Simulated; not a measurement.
# KH (zincblende type): testing the settings of Wannier runs

Which of these Wannier inputs for KH (zincblende type) end well? Each is run as it stands.

Computed with an electronic-structure code (plane waves, PAW; the settings change from run to run, as each input shows, unless a step's input says otherwise).

### 1 The starting structure

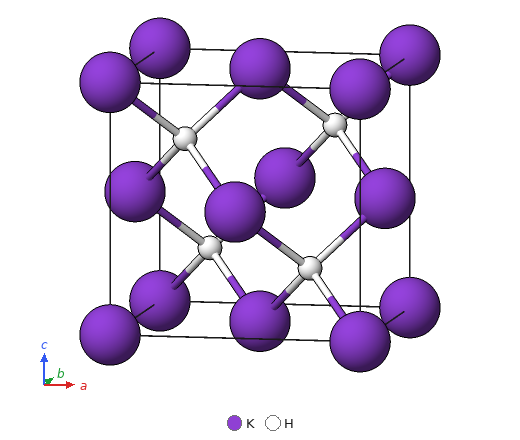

The starting structure, seen slightly off an axis (potassium purple, hydrogen white). Atoms on the faces are drawn again on the opposite ones. The cell drawn here is the conventional one, which holds 4 of the cells typed in the input.

Coordinates:

```cif
data_structure
_symmetry_space_group_name_H-M 'P 1'
_symmetry_Int_Tables_number 1
_cell_length_a 4.3900
_cell_length_b 4.3900
_cell_length_c 4.3900
_cell_angle_alpha 60.000
_cell_angle_beta 60.000
_cell_angle_gamma 60.000
_cell_volume 59.83
loop_
_atom_site_label
_atom_site_type_symbol
_atom_site_fract_x
_atom_site_fract_y
_atom_site_fract_z
_atom_site_occupancy
K1 K 0.00000 0.00000 0.00000 1
H1 H 0.25000 0.25000 0.25000 1
```

The cell was relaxed beforehand with r2SCAN; those runs aren't shown.

### 2 Run 1

Contents of input.yaml:

```yaml
crystal:
  lattice:
    - [0.0, 3.1042287862, 3.1042287862]
    - [3.1042287862, 0.0, 3.1042287862]
    - [3.1042287862, 3.1042287862, 0.0]
  atoms:
    - { symbol: K, position: [0.0, 0.0, 0.0] }
    - { symbol: H, position: [0.25, 0.25, 0.25] }
kpoints:
  mp_grid: { grid: [6, 6, 6] }
  band_path:
    path:
      - [[0.0, 0.0, 0.0], [-0.5, -0.5, 0.0], [-0.375, -0.375, 0.25]]
      - [[-0.375, 1.303912784086e-17, 0.375], [0.0, 0.0, 0.0], [-1.091055696418e-16, -3.087080259661e-18, 0.5], [-0.5, -0.25, 0.25], [-0.5, -0.5, 0.0]]
    npoints: 10
hamiltonian:
  xc: pbe
scf:
  occupations: { method: fixed }
  n_extra_bands: 6
output:
  forces: false
  stress: false
  eigenvalues: true
  wannier:
    kmesh: [6, 6, 6]
    projections: []
    minimise: true
    write_hr: true
    conv_tol: 1.0e-08
    max_iter: 1000
```

The run is started by

```console
> dft run input.yaml --threads 4 --pin off --max-ram 3686MiB --backend cpu --events-out ev --progress --plain --runs-dir out
```

Standard output:

```text
Error: invalid value for `output.wannier.projections`: must list at least one trial orbital
```

It took 0.04 s on 4 threads of INTEL XEON PLATINUM 8581C at 2.30GHz (Emerald Rapids), shared host; peak memory 0.09 GiB.

What is wrong: The program refused the input. No trial orbital is listed. To mend it, list the trial orbitals.

### 3 How the runs ended

| run | settings | ended | fault | time |
| --- | --- | --- | --- | --- |
| 1 | PBE, 0 functions, 6×6×6 | refused | no trial orbital is listed | 0.04 s |

**Reading.** 1 refused. No run passed without a fault or warning, so no result is quoted.
